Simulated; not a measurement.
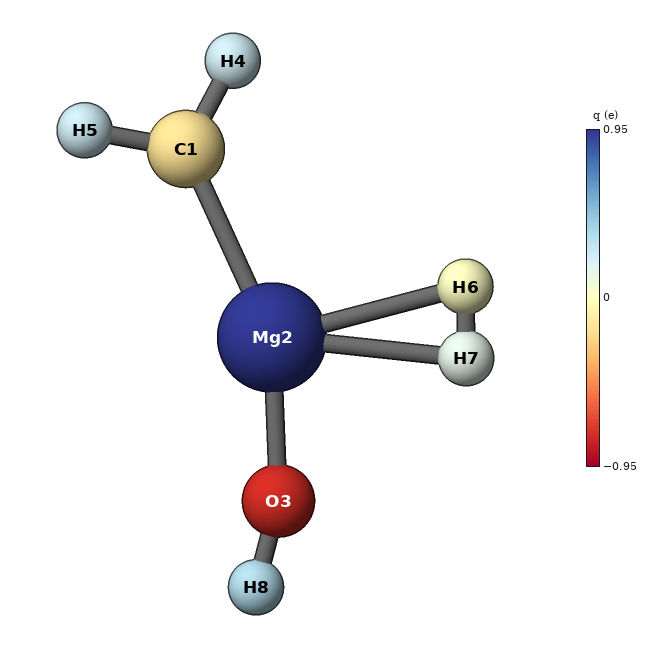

Atoms are coloured by their Mulliken charges. The species has charge +1 and is a spin singlet. Computed geometry: PBE0-D4/def2-TZVP optimisation. No frequency run is at hand to confirm it as a minimum. Method: RKS PBE0-D4/def2-TZVP.

Q: Which atom carries the highest charge (most positive or least negative)?

A: Mg2 (0.93 e).

Q: And the lowest?

A: O3 (−0.76 e).

List the Mulliken charges.

| atom | value (e) |
| --- | --- |
| C1 | −0.16 |
| Mg2 | 0.93 |
| O3 | −0.76 |
| H4 | 0.24 |
| H5 | 0.25 |
| H6 | 0.01 |
| H7 | 0.15 |
| H8 | 0.34 |

Mulliken values depend strongly on the basis set and can even reverse the polarity of a bond.

The PBE0-D4/def2-TZVP run behind this (8 atoms in its input) took 22 s on 2 threads of Arm Neoverse V1. The host was shared, and the program was a development build.
